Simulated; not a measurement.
The system is Cd chain started as a strip of triangles.

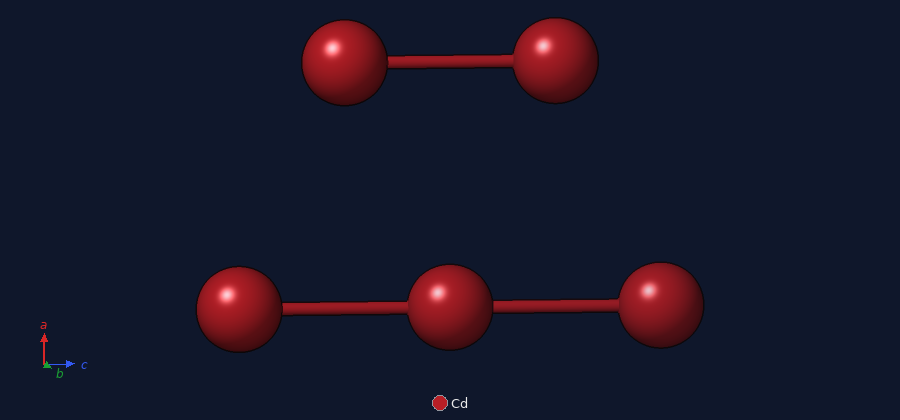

The structure (cadmium red). 1×1×2 cells are drawn. Some periodic images of atoms are drawn too.

The cell holds 2 atoms: 2 Cd. Cell: a = 9.000 Å, b = 7.500 Å, c = 2.892 Å, α = 90.0°, β = 90.0°, γ = 90.0°. Vacuum lies along a and b. The structure's axis is c.

```
Cd
1.0
     9.00000    0.00000    0.00000
     0.00000    7.50000    0.00000
     0.00000    0.00000    2.89191
Cd
2
Direct
  0.31409 0.50000 0.00000
  0.68591 0.50000 0.50000
```

Computed with an electronic-structure code: DFT RPBE, plane waves, PAW; channels and complex bands of a perfect chain. Run with cutoff 420 eV, 1×1×28 k-mesh, smearing width 0.05 eV.

Q: Predict the electronic bands.

An even count of 40 valence electrons could fill 20 bands, but bands overlap in energy here, so the system is a metal. Of the bands kept, 2 cross the Fermi level on this path.

Electronic bands along the path, in eV, zero at the Fermi level:

```
point  band 19  band 20  band 21  band 22  band 23  band 24
    Γ    -4.98    -3.47    -0.11     0.41     1.72     2.51
    Z    -0.02    -0.02     1.40     1.40     4.79     4.79
```

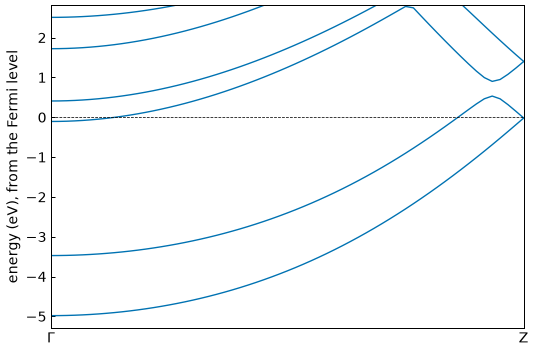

Electronic bands along the path.

Cost of the run (SCF, transmission, bands and DOS, RPBE, Cd, 2 atoms, k-mesh 1×1×28, cutoff 420 eV): 20 s of wall time on 4 threads of Arm Neoverse V2, shared host.

[Logs are printed without paths, hosts, clocks, repeated set-up lines and the standing remarks that a program may print on its own settings, such as how far it seeks lower states.]

[Hosts, paths, dates, database ids (printed as entryN), source tags and the programs' standing remarks are cut or masked in the printed files.]
